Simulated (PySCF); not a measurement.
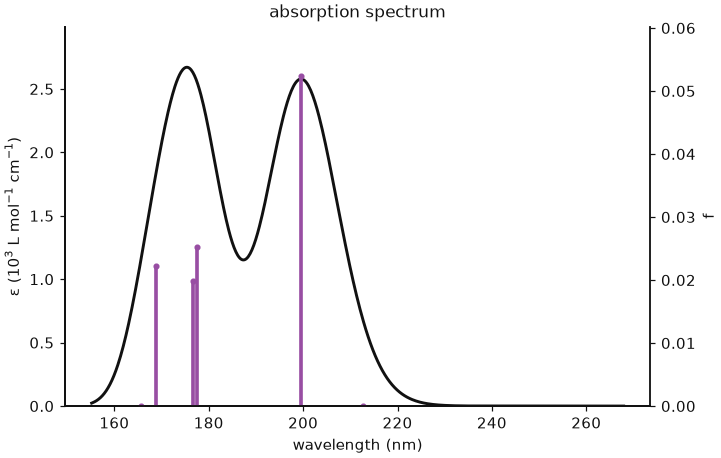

Vertical TDDFT excitations, PBE0/def2-SVPD in PySCF, at a GFN2-xTB geometry (no frequency check), gas phase. Only the first 6 singlet excitations are included; each is broadened by a Gaussian of 1/e half-width 0.33 eV. Sticks give oscillator strengths (right axis).

**Which molecule gives this spectrum?**
A. C₆H₄ClNO, SMILES N#CC1=COC=C(Cl)C1
B. C₂H₈N₂ (ethylenediamine), SMILES NCCN
C. C₅H₈FP, SMILES C=CC/P=C(/C)F
D. C₄H₁₀Si, SMILES [SiH3]CC1CC1

B. Its lowest singlet lies at 5.83 eV (f = 0.000) and the brightest of those computed is S2 at 6.21 eV (200 nm), f = 0.052, mainly HOMO → LUMO+1 (92 %).

Caveats: states above the negative HOMO energy depend on the basis; the tight-binding geometry is rougher than a DFT one and adds to the error; one conformer of a flexible molecule; core orbitals are frozen in the response.

Time and hardware: 4 timed runs behind this (TDDFT PBE0/def2-SVPD; inputs of 12 to 15 atoms) took 9.3 to 41 s of wall time each, on one thread of Arm Neoverse V1. The hosts were shared, so the times are rough.
